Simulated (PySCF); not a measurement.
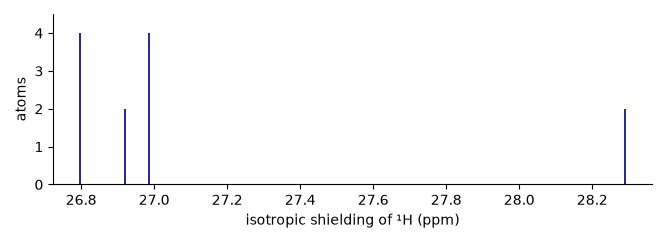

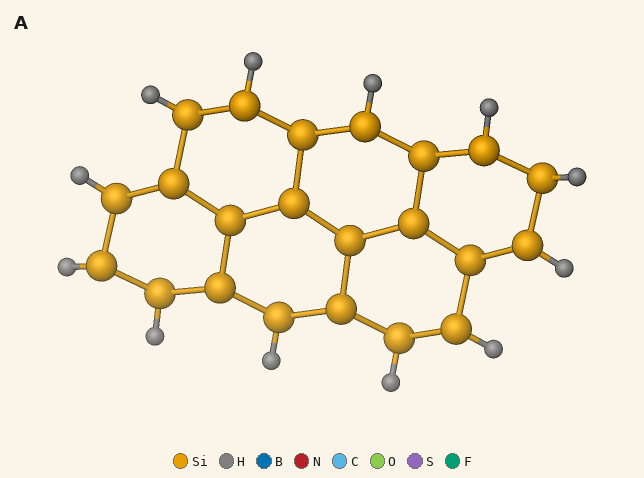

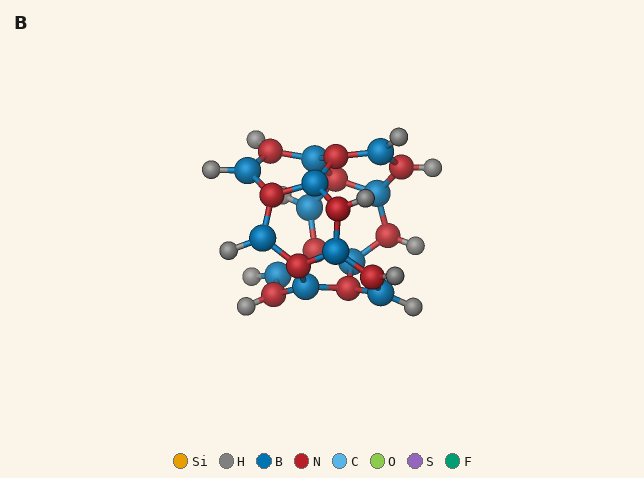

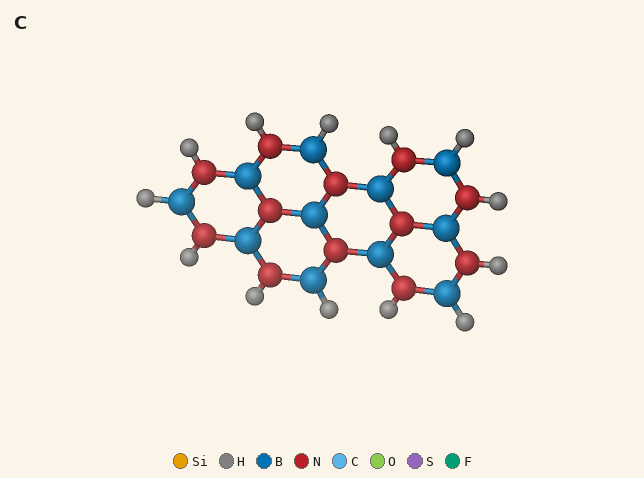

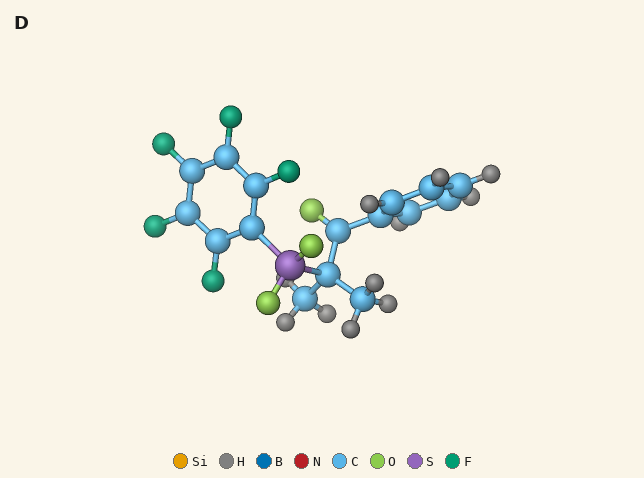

The sticks are computed shieldings of one of the molecules, for one fixed geometry (GFN2-xTB) without averaging over rotations. Low shielding means a high chemical shift. Method: GIAO KT3/pcSseg-1 NMR shielding, non-relativistic, gas phase (PySCF 2.14.0).

### Which molecule gives this pattern?

B, `B1NB2N3BN4BNB5N6BN1B1NB6NBN5B4NB3NBN12`. Its 12 H atoms give lines at 26.80 (4 atoms), 26.92 (2 atoms), 26.99 (4 atoms), 28.29 (2 atoms) ppm.

The geometry is semi-empirical. Around B, Si such bond lengths and angles can be off by a tenth of an ångström or more and by several degrees, and values that hang on the shape move with them.

Run times: 4 timed runs behind this (KT3/pcSseg-1 NMR shielding; inputs of 34 to 36 atoms) needed 26 s to 2 min of wall time each, on 1 to 2 threads of Arm Neoverse N1 or Arm Neoverse V2. The hosts were shared with other jobs, which can slow a run.
